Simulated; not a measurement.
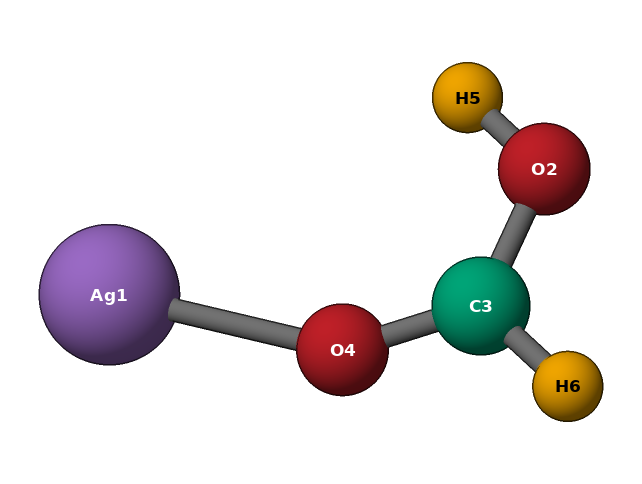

The questions are on Mulliken charges. Charge +1, singlet. The geometry was computed by an optimisation with PBE-D4/def2-SVP. No frequency run is at hand to confirm it as a minimum. Method: RKS PBE-D4/def2-SVP, core potentials on Ag.

List the Mulliken charges.

```csv
atom,value (e)
Ag1,0.72
O2,−0.06
C3,0.26
O4,−0.26
H5,0.21
H6,0.12
```

Mulliken values depend strongly on the basis set and can even reverse the polarity of a bond.

The run behind this (6 atoms in its input) needed 4.1 s of wall time on 4 threads of AMD EPYC 9R45. The host was shared, so the time is rough. The program was a development build.
